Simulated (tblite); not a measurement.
C$_{3}$H$_{3}$FO$_{2}$: saddle-point search

- system: C$_{3}$H$_{3}$FO$_{2}$
- method: GFN2-xTB saddle search (eigenvector following) and harmonic vibrations, gas phase (tblite 0.8.0)

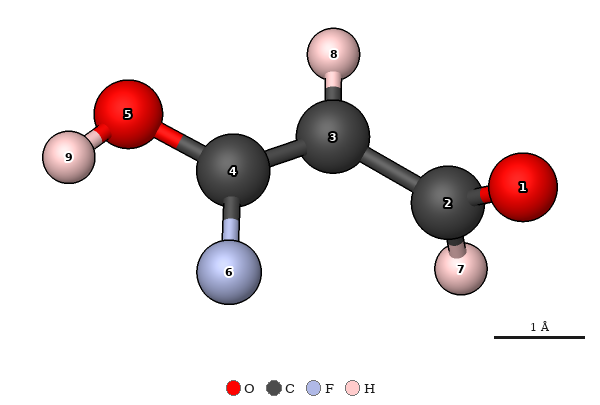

Fig. 1: The starting structure (ball-and-stick view, seen at a tilt; atoms are numbered from 1 in the order of the input).

The input
```
{"job": {"xc": "GFN2-xTB", "basis": "xTB", "kind": "saddle"}, "charge": 0, "multiplicity": 1}
O     -2.397849     0.564853     0.372357
C     -1.622439    -0.212606    -0.097729
C     -0.232798    -0.437472     0.382389
C      0.819779     0.232688    -0.057602
O      2.080152     0.062117     0.342752
F      0.695852     1.168699    -1.023265
H     -1.911402    -0.868854    -0.945054
H     -0.100970    -1.168611     1.162908
H      2.669676     0.659187    -0.136755
```

The first line tells a small driver script what to run in tblite; the rest is the geometry in Å.

Run on 1 CPU thread, shared host.

Launched with:
```bash
OMP_NUM_THREADS=1 python <driver script> task.json out
```

What the program printed
```
step      E/eV     max force
  0    -564.91872   0.0472
  1    -564.91932   0.0257
  2    -564.91933   0.0030
lowest wavenumbers (cm-1): -196.5 145.9 156.4 298.4 411.2 507.1
```

Trajectory as extended XYZ (Å, eV, eV/Å), 3 frames, from step=0 to step=2
```
9
Properties=species:S:1:pos:R:3:forces:R:3 step=0 energy=-564.91872
O    -2.3978    0.5649    0.3724   -0.0200   0.0340   0.0260
C    -1.6224   -0.2126   -0.0977    0.0010  -0.0180  -0.0130
C    -0.2328   -0.4375    0.3824   -0.0280   0.0250   0.0180
C     0.8198    0.2327   -0.0576   -0.0140  -0.0210  -0.0030
O     2.0802    0.0621    0.3428   -0.0010   0.0040  -0.0060
F     0.6959    1.1687   -1.0233    0.0290  -0.0120  -0.0010
H    -1.9114   -0.8689   -0.9451    0.0200  -0.0160   0.0010
H    -0.1010   -1.1686    1.1629    0.0120  -0.0120  -0.0250
H     2.6697    0.6592   -0.1368    0.0000   0.0160   0.0030
9
Properties=species:S:1:pos:R:3:forces:R:3 step=1 energy=-564.91932
O    -2.4044    0.5613    0.3808    0.0020  -0.0010  -0.0010
C    -1.6260   -0.2105   -0.0947   -0.0010   0.0010   0.0010
C    -0.2351   -0.4314    0.3826    0.0030   0.0020  -0.0010
C     0.8212    0.2276   -0.0651   -0.0020  -0.0020   0.0010
O     2.0812    0.0521    0.3350    0.0140   0.0170  -0.0120
F     0.7057    1.1611   -1.0340    0.0000   0.0000   0.0010
H    -1.9105   -0.8667   -0.9437    0.0000   0.0000   0.0000
H    -0.0993   -1.1664    1.1588    0.0000   0.0000   0.0000
H     2.6672    0.6729   -0.1197   -0.0150  -0.0170   0.0120
9
Properties=species:S:1:pos:R:3:forces:R:3 step=2 energy=-564.91933
O    -2.4045    0.5609    0.3809    0.0000   0.0000   0.0000
C    -1.6259   -0.2106   -0.0948    0.0000   0.0000   0.0000
C    -0.2351   -0.4313    0.3825    0.0000   0.0000   0.0000
C     0.8211    0.2280   -0.0649    0.0000   0.0000   0.0000
O     2.0810    0.0531    0.3358   -0.0010  -0.0020   0.0010
F     0.7056    1.1613   -1.0340    0.0000   0.0000   0.0000
H    -1.9104   -0.8666   -0.9439    0.0000   0.0000   0.0000
H    -0.0992   -1.1663    1.1586    0.0000   0.0000   0.0000
H     2.6673    0.6714   -0.1204    0.0020   0.0020  -0.0010
```

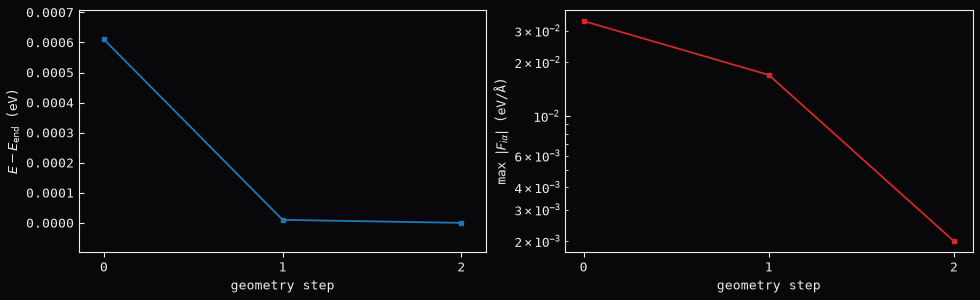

Fig. 2: Progress of the saddle-point search, step by step (steps are counted from 0).

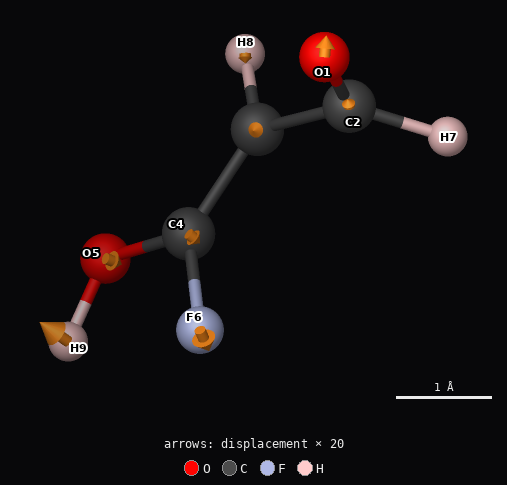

Fig. 3: The starting structure with the displacements as orange arrows, magnified 20 times (ball-and-stick view, seen at a tilt). The two geometries are laid on each other by the best rigid fit. The largest move after the best rigid fit is that of H9, 0.021 Å. Largest moves by element: H 0.021 Å, F 0.016 Å, O 0.012 Å, C 0.009 Å. Over 2 geometry steps the energy falls by 0.001 eV. Largest force component: 0.034 eV/Å at the start, 0.002 eV/Å at the end. (Atoms are counted from 1 in the order of the input.)

Key numbers

```json
{"quantity": "outcome", "value": "converged"}
{"quantity": "total energy", "value": "−564.9193 eV"}
{"quantity": "point group", "value": "C1"}
{"quantity": "wall time", "value": "0.6 s"}
{"quantity": "peak memory", "value": "0.19 GiB"}
```

Hardware: one thread of Intel Xeon Platinum 8488C. The machine was shared with other jobs.
